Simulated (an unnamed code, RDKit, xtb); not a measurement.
**C5H9BClF: ranking a sample of isomers**

A sample of isomers of C5H9BClF is drawn. Aim: find which of them has the lowest free energy at 298.15 K, then its properties. The sample is small against all isomers, and the most stable one of this formula need not be in it.

The funnel: GFN2-xTB relaxations, single points with a density functional, relaxations at r2SCAN-D4/def2-SVP, harmonic vibrations (at GFN2-xTB), and a last energy at a higher level. All values are calculated.

## Step 1: Candidates

Isomers were taken from a list of plausible structures; this is a sample, not all of them. That gives 5 candidates.

```csv
label,SMILES,spin
c047,CB/C(C)=C(\F)CCl,singlet
c337,FB(Cl)C1CCCC1,singlet
c391,C=C(B(C)Cl)[C@H](C)F,singlet
c526,C=C(C)CCB(F)Cl,singlet
c687,BCC/C(=C\Cl)CF,singlet
```

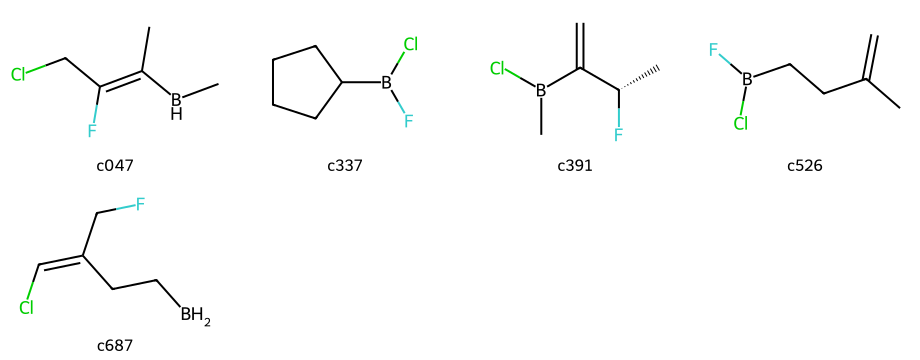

Structural formulas of the candidates.

Candidates are built by distance geometry, with a force field where one applies, in up to four conformers (letters a to d).

## Step 2: First filter: tight binding

All 17 starts are relaxed the same way. One of them, c687a (taken from a list of plausible isomers, embedded by distance geometry and UFF), in full:

Input file start.xyz:

```xyz
17
c687a
C     -0.350315     0.169277     1.147825
C     -0.190564    -0.390721    -0.279904
C     -1.527390    -0.311131    -0.965829
C     -2.005433     0.789953    -1.610598
C     -2.364542    -1.599160    -1.033894
B      1.009894     0.123714     1.984095
Cl    -1.064245     2.251360    -1.552202
F     -2.470039    -2.013734    -2.348849
H      1.543347     1.144084     2.360986
H      1.629160    -0.880588     2.170452
H     -0.704262     1.225764     1.172545
H     -1.087248    -0.463736     1.759822
H      0.536550     0.210260    -0.802818
H      0.209275    -1.427056    -0.227429
H     -2.964334     0.732583    -2.087319
H     -1.924589    -2.421179    -0.445366
H     -3.362729    -1.419031    -0.639241
```

Started as:

```bash
xtb start.xyz --gfn 2 --opt
```

The log of the run, shortened:

```text
* xtb version 6.7.1
[...]
          :  # basis functions                  47          :
[...]
          :  # electrons                        46          :
[...]
          :  Hamiltonian                  GFN2-xTB          :
[...]
          :  net charge                          0          :
          :  unpaired electrons                  0          :
[...]
   *** convergence criteria satisfied after 14 iterations ***
[...]
   *** GEOMETRY OPTIMIZATION CONVERGED AFTER 56 ITERATIONS ***
[...]
   *** convergence criteria satisfied after 3 iterations ***
[...]
         ::                     SUMMARY                     ::
         :::::::::::::::::::::::::::::::::::::::::::::::::::::
         :: total energy             -25.777222761407 Eh    ::
         :: gradient norm              0.000949441760 Eh/a0 ::
         :: HOMO-LUMO gap              3.629343426514 eV    ::
         ::.................................................::
         :: SCC energy               -26.039974385235 Eh    ::
         :: -> isotropic ES            0.036305588427 Eh    ::
         :: -> anisotropic ES          0.002390866777 Eh    ::
         :: -> anisotropic XC          0.002748687177 Eh    ::
         :: -> dispersion             -0.011887482165 Eh    ::
         :: repulsion energy           0.262751623828 Eh    ::
         :: add. restraining           0.000000000000 Eh    ::
         :: total charge               0.000000000000 e     ::
         :::::::::::::::::::::::::::::::::::::::::::::::::::::
[...]
        23        2.0000           -0.3958062             -10.7704 (HOMO)
        24                         -0.2624302              -7.1411 (LUMO)
[...]
     #   Z          covCN         q      C6AA      α(0)
     1   6 C        3.726    -0.137    23.254     6.885
     2   6 C        3.806    -0.067    21.779     6.643
     3   6 C        2.982    -0.007    28.185     8.708
     4   6 C        2.809     0.037    27.166     8.539
     5   6 C        3.617     0.106    19.289     6.336
     6   5 B        2.780     0.240    17.729     7.040
     7  17 Cl       0.934    -0.172   104.536    15.642
     8   9 F        0.784    -0.252    11.784     4.055
     9   1 H        0.940    -0.084     5.042     3.511
    10   1 H        0.940    -0.082     4.980     3.489
    11   1 H        0.924     0.066     2.130     2.283
    12   1 H        0.924     0.046     2.364     2.405
    13   1 H        0.925     0.062     2.181     2.310
    14   1 H        0.924     0.039     2.465     2.455
[...]
     #   Z sym  total        # sym  WBO       # sym  WBO       # sym  WBO
 ---------------------------------------------------------------------------
     1   6 C    3.972 --     6 B    1.066     2 C    0.984    12 H    0.947
                            11 H    0.933
     2   6 C    3.994 --     3 C    1.011     1 C    0.984    14 H    0.975
                            13 H    0.968
     3   6 C    3.985 --     4 C    1.849     2 C    1.011     5 C    1.000
     4   6 C    3.906 --     3 C    1.849     7 Cl   0.988    15 H    0.962
     5   6 C    3.902 --     3 C    1.000    17 H    0.957    16 H    0.956
                             8 F    0.940
     6   5 B    3.130 --     1 C    1.066    10 H    0.983     9 H    0.981
     7  17 Cl   1.122 --     4 C    0.988
     8   9 F    1.002 --     5 C    0.940
     9   1 H    0.992 --     6 B    0.981
    10   1 H    0.993 --     6 B    0.983
[...]
molecular dipole:
                 x           y           z       tot (Debye)
 q only:        0.461      -0.650       0.615
   full:        0.398      -0.598       0.505       2.231
molecular quadrupole (traceless):
[...]
          | TOTAL ENERGY              -25.777222761407 Eh   |
          | GRADIENT NORM               0.000949441760 Eh/α |
          | HOMO-LUMO GAP               3.629343426514 eV   |
           -------------------------------------------------
[...]
```

## Step 3: What the search left

17 of the 17 relaxations converged; 1 ended on a minimum already found. 16 distinct structures remain:

```csv
label,start,SMILES after,spin,energy (kcal/mol)
c337a,drawn,FB(Cl)C1CCCC1,singlet,0.0
c337b,drawn,FB(Cl)C1CCCC1,singlet,0.6
c337d,drawn,FB(Cl)C1CCCC1,singlet,1.0
c337c,drawn,FB(Cl)C1CCCC1,singlet,1.5
c526c,drawn,C=C(C)CCB(F)Cl,singlet,23.2
c526b,drawn,C=C(C)CCB(F)Cl,singlet,23.4
c526a,drawn,C=C(C)CCB(F)Cl,singlet,23.6
c526d,drawn,C=C(C)CCB(F)Cl,singlet,23.8
c391b,drawn,C=C(B(C)Cl)[C@H](C)F,singlet,55.7
c391c,drawn,C=C(B(C)Cl)[C@H](C)F,singlet,56.1
c391a,drawn,C=C(B(C)Cl)[C@H](C)F,singlet,56.2
c047a,drawn,CB/C(C)=C(\F)CCl,singlet,77.8
c047b,drawn,CB/C(C)=C(\F)CCl,singlet,78.5
c687a,drawn,BCC/C(=C\Cl)CF,singlet,78.6
c687c,drawn,BCC/C(=C\Cl)CF,singlet,78.8
c687d,drawn,BCC/C(=C\Cl)CF,singlet,79.4
```

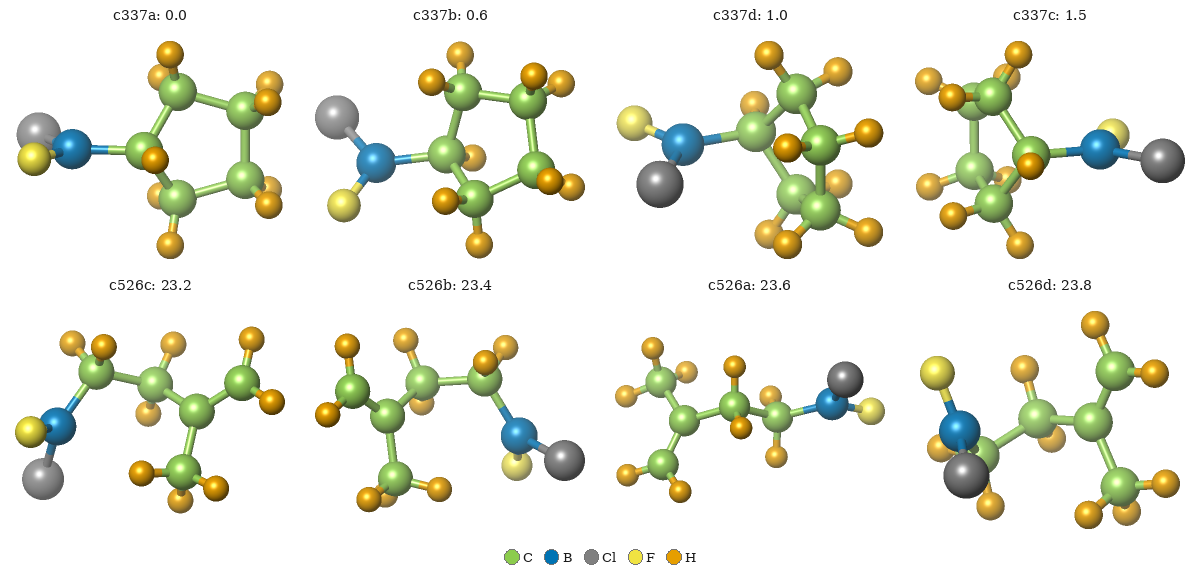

The 8 lowest minima that did not fall apart, with their GFN2-xTB energies in kcal/mol.

## Step 4: Screening with a density functional

A choice of the minima (the low ones first, few conformers of a pattern, up to a cap) and the lowest that fell apart get a single point at r2SCAN-D4/def2-SVP on the tight-binding geometry, and one at HF/STO-3G for comparison. The lowest singlets are also tried as triplets at the same geometry (label ending in t). Within 30 kcal/mol but not screened, among others: c337d, c337c, c526a, c526d. The first, c337a:

Input file input.yaml:

```yaml
basis:
  gaussian:
    orbitals: def2-SVP
crystal:
  periodic: [false, false, false]
  atoms:
    - {symbol: C, position_ang: [1.177315, -0.635085, -0.254762]}
    - {symbol: C, position_ang: [0.175676, 0.408220, 0.275740]}
    - {symbol: C, position_ang: [-1.118122, 0.110609, -0.488880]}
    - {symbol: C, position_ang: [-1.057459, -1.384625, -0.848269]}
    - {symbol: C, position_ang: [0.286517, -1.891617, -0.311576]}
    - {symbol: B, position_ang: [2.479907, -0.801493, 0.629780]}
    - {symbol: Cl, position_ang: [2.431595, -1.205210, 2.294790]}
    - {symbol: F, position_ang: [3.685365, -0.633493, 0.106401]}
    - {symbol: H, position_ang: [1.445956, -0.360258, -1.279774]}
    - {symbol: H, position_ang: [0.523559, 1.428414, 0.121539]}
    - {symbol: H, position_ang: [0.027655, 0.252964, 1.345059]}
    - {symbol: H, position_ang: [-1.163666, 0.715140, -1.394590]}
    - {symbol: H, position_ang: [-1.992936, 0.349291, 0.113688]}
    - {symbol: H, position_ang: [-1.885048, -1.940311, -0.410356]}
    - {symbol: H, position_ang: [-1.104806, -1.516483, -1.928970]}
    - {symbol: H, position_ang: [0.164616, -2.291144, 0.695900]}
    - {symbol: H, position_ang: [0.716224, -2.670521, -0.939323]}
hamiltonian:
  xc: r2scan
  dispersion: d4
scf:
  lower_state_search: off
```

Started as:

```bash
dft run input.yaml --threads 2 --pin off --max-ram 5220MiB --events-out events.jsonl --progress --plain --runs-dir runs
```

The log of the run, shortened:

```text
Warning: RAYON_NUM_THREADS=2 ignored (pool sized by the plan → 2); use --threads N
Functional definition: r2SCAN
  name "r2SCAN"
[...]
1809 factors; their error is unknown
[...]
mean field -21234.83703410 eV, -780.3658675138 hartree, gradient 7.8e-6 eV, S^2 0.000000; 0 other end points of the search recorded, 0 dependent functions left out
reference -21234.83704521 eV, -780.3658679219 hartree; 35, 35 occupied and 126, 126 virtual orbitals, 1809 factors
Total energy: -21234.95440073 eV, -780.3701806577 hartree
Checks for a lower state left out: stability, starts, cluster_reference, orbital_swaps, neighbouring_geometries, increment
```

Wall time 3.3 s (2 threads of Intel Xeon at 2.70GHz, shared host).

Relative energies in kcal/mol, each column from its lowest structure that stays in one piece:

```csv
label,SMILES,spin,GFN2-xTB,HF/STO-3G,r2SCAN-D4/def2-SVP
c337a,FB(Cl)C1CCCC1,singlet,0.0,0.0,0.0
c337b,FB(Cl)C1CCCC1,singlet,0.6,0.2,0.7
c526c,C=C(C)CCB(F)Cl,singlet,23.2,44.6,14.7
c526b,C=C(C)CCB(F)Cl,singlet,23.4,44.7,15.0
c526ct,C=C(C)CCB(F)Cl,triplet,–,–,111.2
c337at,FB(Cl)C1CCCC1,triplet,–,–,140.9
```

## Step 5: Relaxing the best candidates

3 candidates are relaxed at r2SCAN-D4/def2-SVP (chosen among the lowest in one piece, one conformer a pattern, with other spins of them). The first, c337a:

Changes to input.yaml since step 4:

```diff
@@ -1,4 +1 @@
-basis:
-  gaussian:
-    orbitals: def2-SVP
 crystal:
@@ -23,6 +20,6 @@
     - {symbol: H, position_ang: [0.716224, -2.670521, -0.939323]}
-hamiltonian:
-  xc: r2scan
-  dispersion: d4
-scf:
-  lower_state_search: off
+basis:
+  gaussian: {orbitals: def2-SVP}
+hamiltonian: {xc: {name: r2SCAN}, dispersion: d4}
+scf: {lower_state_search: "off"}
+relax: {f_tol: 0.006}
```

Started as:

```bash
dft run input.yaml --threads 2 --pin off --max-ram 5220MiB --events-out events.jsonl --progress --plain --runs-dir runs
```

The log of the run, shortened:

```text
Warning: RAYON_NUM_THREADS=2 ignored (pool sized by the plan → 2); use --threads N
[...]
[... 2 set-up lines as earlier in the session ...]
[...]
1809 factors; their error is unknown
[...]
mean field -21234.83703179 eV, -780.3658674289 hartree, gradient 3.9e-6 eV, S^2 0.000000; 0 other end points of the search recorded, 0 dependent functions left out
[...]
reference -21234.83704290 eV, -780.3658678370 hartree; 35, 35 occupied and 126, 126 virtual orbitals, 1809 factors
relax step   1: F+E_penalty+E_count = -21234.95438731 eV  Δ(F+E_penalty+E_count) = +0.000e0 eV  max|allowed force component| = 1.577e0 eV/Å  Δτ_max = 0.0000 Å  (20 SCF iters, accepted)
[...]
relax step   6: F+E_penalty+E_count = -21235.03994683 eV  Δ(F+E_penalty+E_count) = -2.891e-4 eV  max|allowed force component| = 2.847e-2 eV/Å  Δτ_max = 0.0036 Å  (21 SCF iters, accepted)
[...]
Atom 8 at     1.471095    -0.358333    -1.288978 Å, force     0.000176     0.000868    -0.002600 eV/Å
Atom 9 at     0.529969     1.450492     0.152541 Å, force    -0.000231     0.000189     0.000381 eV/Å
Atom 10 at     0.037386     0.245544     1.360806 Å, force     0.001479    -0.000541     0.000146 eV/Å
Atom 11 at    -1.168787     0.728812    -1.402818 Å, force     0.000340     0.000097    -0.000208 eV/Å
Atom 12 at    -2.011563     0.374537     0.108538 Å, force     0.000545    -0.000175     0.001094 eV/Å
Atom 13 at    -1.903042    -1.961337    -0.427292 Å, force     0.000450    -0.000083     0.000431 eV/Å
Atom 14 at    -1.108751    -1.525391    -1.942905 Å, force    -0.000030     0.000192    -0.000148 eV/Å
Atom 15 at     0.171431    -2.288114     0.716931 Å, force     0.000379    -0.000230     0.000032 eV/Å
Atom 16 at     0.724205    -2.707000    -0.917469 Å, force    -0.001419    -0.001031     0.000469 eV/Å
Dipole moment:    -0.308859     0.037387    -0.203245 e Å
Checks for a lower state left out: stability, starts, cluster_reference, orbital_swaps, neighbouring_geometries, increment
```

Run time: 29 s. Hardware: 2 threads of Intel Xeon at 2.70GHz, shared host.

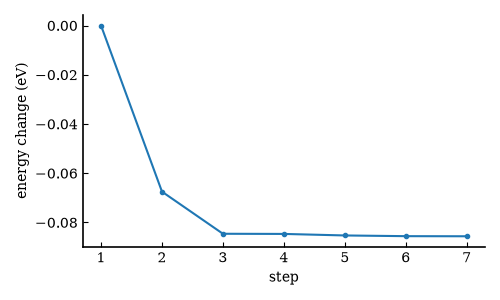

Energy along the run, all evaluated steps.

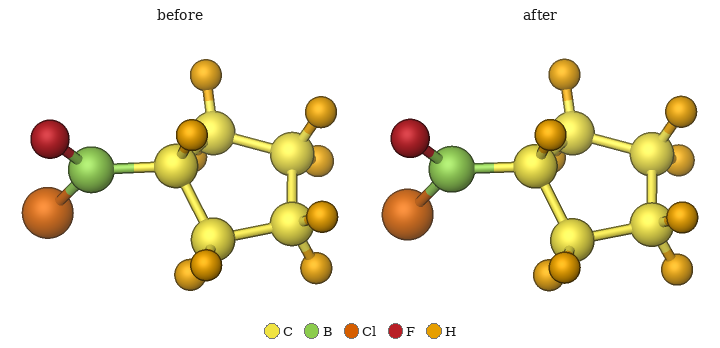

Before and after, at one scale.

After the run. Some bond lengths: C1–C2 1.545 Å, C2–C3 1.541 Å, C3–C4 1.551 Å, C1–C5 1.546 Å, C4–C5 1.543 Å, C1–B6 1.560 Å, B6–Cl7 1.773 Å, B6–F8 1.325 Å, C1–H9 1.107 Å, C2–H10 1.102 Å, C2–H11 1.104 Å, C3–H12 1.102 Å, C3–H13 1.101 Å, C4–H14 1.101 Å, C4–H15 1.102 Å, C5–H16 1.104 Å. Some angles: C1–C2–C3 104.2°, C2–C1–C5 101.1°, C2–C1–B6 114.7°, C5–C1–B6 114.5°, C2–C3–C4 105.7°, C3–C4–C5 105.8°, C1–C5–C4 104.4°, C1–B6–Cl7 121.5°, C1–B6–F8 122.3°, Cl7–B6–F8 116.2°.

(Continued in part 2 of 2.)
